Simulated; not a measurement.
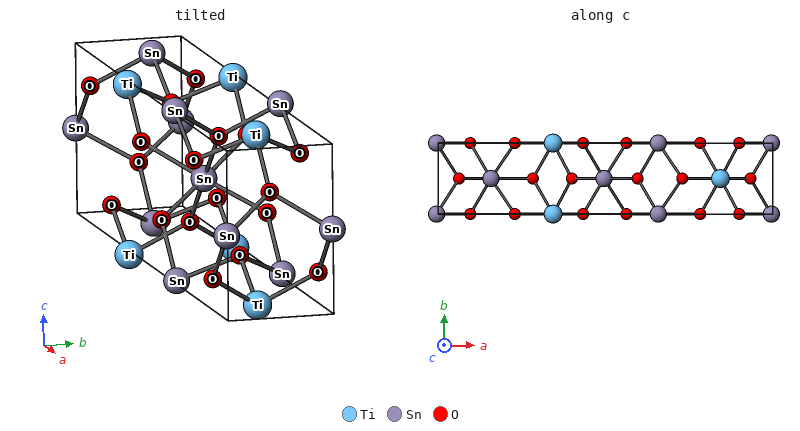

The image is a ball-and-stick drawing of a crystal, viewed slightly off an axis and along the c axis. Atoms at the boundary of the conventional unit cell (the box) are drawn once for each face, edge or corner they touch.

TiSn2O6, space group Cm (No. 8), a = 14.846 Å, b = 3.147 Å, c = 4.935 Å, α = 90.00°, β = 92.05°, γ = 90.00°. It goes back to a structure type filled with these elements by a generator (whether the compound takes this form wasn't checked). Earlier steps of the study, as a rule a relaxation of our own, may have changed the cell and positions, so they can lie some per cent off the listed ones. A calculation with the program used it as input.

This one geometry was computed with an electronic-structure code (DFT, plane waves, PAW) at three levels of theory: PBE, PBEsol and r2SCAN.

> Which level gives the highest pressure at this volume, and what does that say about its equilibrium volume?

Highest: PBE (0.0 GPa), which points to the largest equilibrium volume. Lowest, with the smallest volume: r2SCAN (-6.4 GPa). Levels within 0.5 GPa of each other can't be told apart.

> How does the band gap change with the level of theory?

PBEsol: a gap of 1.80 eV, indirect; PBE: a gap of 1.87 eV, indirect; r2SCAN: a gap of 2.38 eV, indirect.

> Collect the results in a table.

| level | cutoff (eV) | k-mesh of the run's cell | gap (eV) | pressure (GPa) |
| --- | --- | --- | --- | --- |
| PBE | 420 | 10×10×6 | 1.87 | 0.0 |
| PBEsol | 420 | 10×10×6 | 1.80 | -5.5 |
| r2SCAN | 500 | 10×10×6 | 2.38 | -6.4 |

Gaps are taken on the k-mesh, the band path or extra points of each run.

Wall time of the runs with 9 atoms in the input: PBE single point, 2.6 min; PBEsol single point, 3.1 min; r2SCAN single point, 4.1 min. They ran on 4 threads of Intel Xeon Platinum 8259CL (Skylake/Cascade Lake). Launch command: `dft run input.yaml --threads 4 --pin off --max-ram 8192MiB --backend cpu --events-out ev --progress --plain --runs-dir out`. This isn't a like-for-like benchmark. The hosts were shared, and the program was a development build.
